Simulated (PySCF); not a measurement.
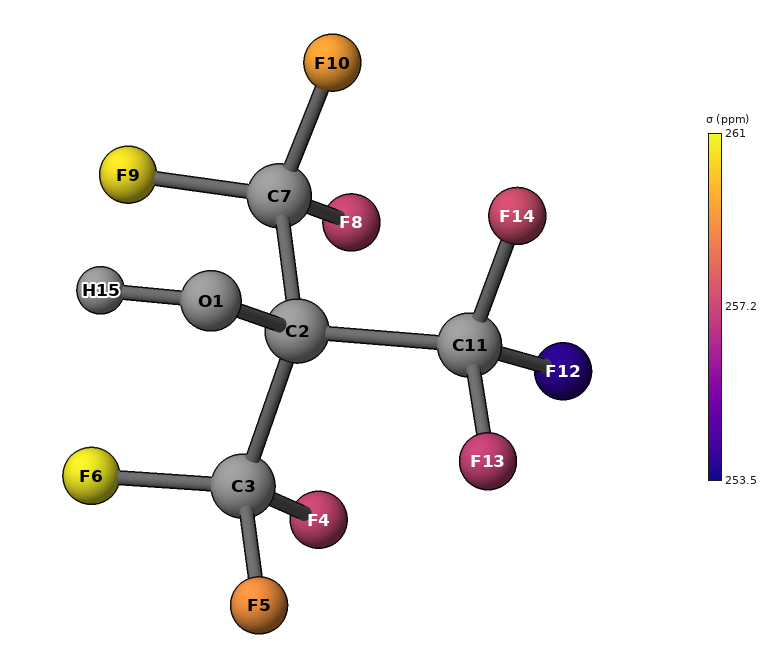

Atoms are coloured by their isotropic NMR shieldings (F only, the others grey). The computed structure is the end point of a GFN2-xTB optimisation. No frequency run is at hand to confirm it as a minimum. Level of theory: GIAO PBE0/pcSseg-1 NMR shielding, non-relativistic, gas phase (PySCF 2.14.0).

> Which F atom is the most shielded (lowest chemical shift)?

F6, F9 (260.6 to 260.8 ppm).

> Which F atom is the least shielded (highest chemical shift)?

F12 (253.9 ppm).

> How wide is the range of F shifts?

6.9 ppm.

List the isotropic NMR shieldings of the F atoms.

```
atom  σ (ppm)
  F4    257.3
  F5    259.1
  F6    260.8
  F8    257.3
  F9    260.6
 F10    259.5
 F12    253.9
 F13    257.2
 F14    257.5
```

Time and hardware: the PBE0/pcSseg-1 NMR shielding run behind this (15 atoms in its input) took 56 s of wall time on one thread (processor not recorded).
